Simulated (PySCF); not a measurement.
C5H13NSi (SMILES N[SiH2]C1CCCC1)

The calculation's input:

```
{"job": {"kind": "uv", "xc": "wB97X-D", "basis": "def2-SVPD", "nstates": 8, "ntriplets": 3}, "charge": 0, "multiplicity": 1}
N      3.038550    -0.543271    -0.189529
Si     1.870612     0.578692    -0.778872
C      0.172390    -0.177053    -0.400091
C     -0.147335    -0.346073     1.085731
C     -1.667350    -0.556592     1.133260
C     -2.218871     0.070643    -0.161238
C     -1.003992     0.671069    -0.877311
H      4.013449    -0.352617    -0.352417
H      2.919305    -0.934523     0.731062
H      2.116004     0.671617    -2.218998
H      1.928237     1.925824    -0.181688
H      0.093752    -1.160203    -0.875400
H      0.393570    -1.178179     1.536546
H      0.118866     0.564621     1.627250
H     -2.102464    -0.097805     2.020985
H     -1.899489    -1.621662     1.165247
H     -2.976750     0.825902     0.044509
H     -2.677786    -0.696775    -0.785921
H     -1.114287     0.659342    -1.961040
H     -0.861560     1.707720    -0.565120
```

Run with:

```sh
OMP_NUM_THREADS=1 python probes_run.py task.json out
```

Geometry: GFN2-xTB.

Computed with PySCF 2.14.0, wB97X-D/def2-SVPD, SCF density, gas phase.

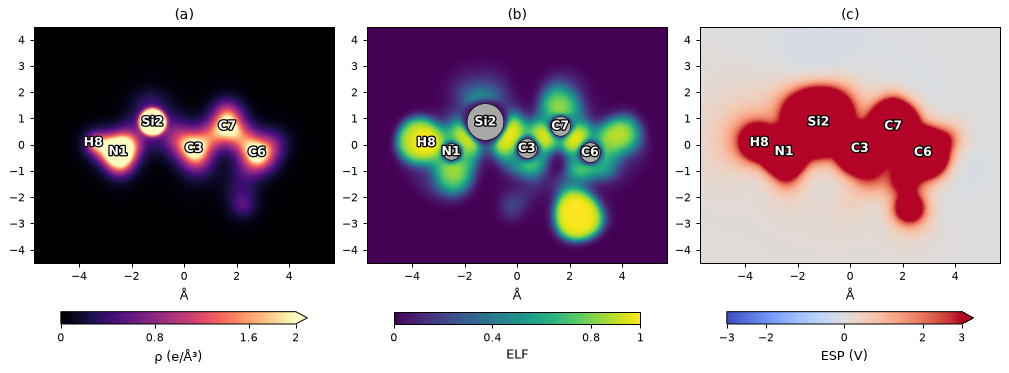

Figure 1. (a) electron density; (b) electron localisation function; (c) molecular electrostatic potential on the plane of atoms Si2, N1 and H8. Grey discs cover the atomic cores in the ELF map.

Q: What does the map show?

A: The section cuts through N, Si, C and H sites. C–C (1.53 Å): ρ at the midpoint is about 1.6 e/Å³; the ELF peaks at about 0.95 between the atoms: a shared electron pair. Si–N (1.72 Å): the density is about 1.1 e/Å³ at the midpoint; the ELF peaks at about 0.90 between the atoms: a polar covalent bond. C–Si (1.90 Å): ρ at the midpoint is about 0.95 e/Å³; the ELF peaks at about 1 between the atoms: a shared electron pair. N–H (1.01 Å): the density is about 2.8 e/Å³ at the midpoint; the ELF climbs to about 1 towards the hydrogen, as it does in any bond to H: an ordinary covalent bond to hydrogen. The potential has no marked negative region in this plane.

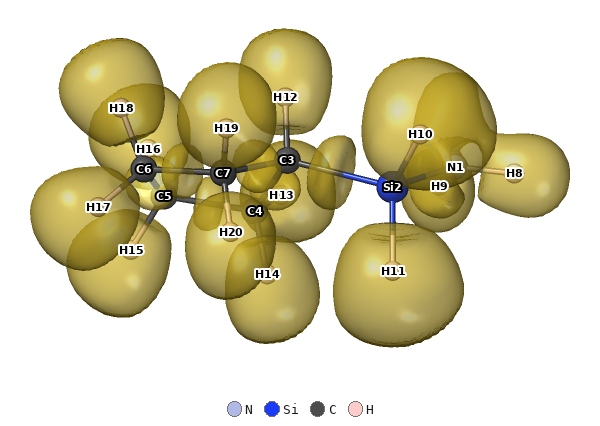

Figure 2. Isosurface of the ELF at 0.8 (yellow), seen from one side. Core shells and regions of very low density are left out.

Q: Identify the bonds, lone pairs and shells in this picture.

A: The ELF exceeds this value in five regions between bonded C–C atoms (shared pairs), one region between bonded C–Si atoms (shared pairs), eleven regions around hydrogen nuclei and one joined region spread over several atoms (H, N), in which their bonds and any lone pairs are merged.

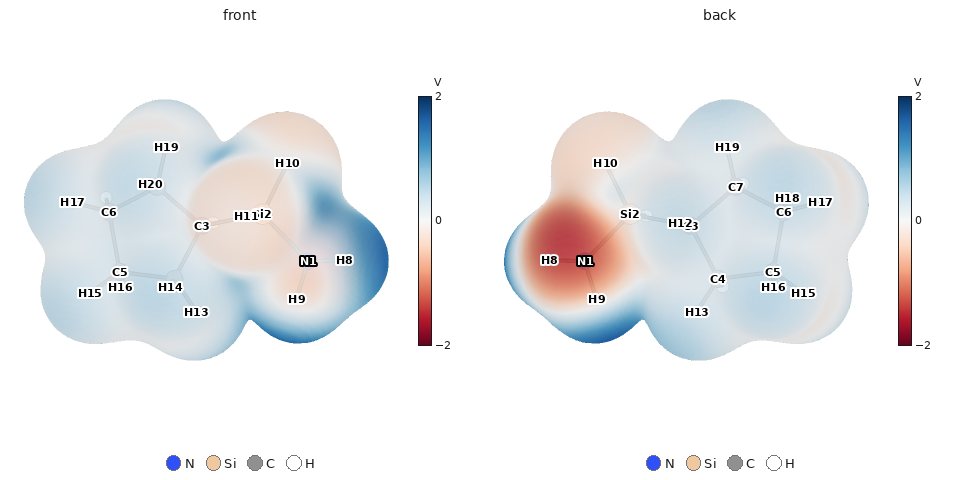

Figure 3. The molecular electrostatic potential painted on the density surface at 0.002 e/bohr³, seen from the front and from behind; the colour scale runs from red (negative) to blue (positive).

Q: Which sites attract a positive test charge, and which a negative one?

A: A positive charge is drawn to the negative regions and a negative charge to the positive ones. The most negative region (about −1.4 V, or −32 kcal/mol for a unit charge) lies over N1, the most positive (about +1.5 V, or +35 kcal/mol for a unit charge) over H8 and H9. N1 is a likely acceptor of a hydrogen bond.

Q: How polar is the molecule by this calculation?

A: Its dipole moment is 0.93 D.

Timing: the TDDFT wB97X-D/def2-SVPD run behind this (20 atoms in its input) needed 59 s of wall time on one thread of Arm Neoverse V2, with a peak memory of 1.1 GiB. The host was shared with other jobs, which can slow a run.
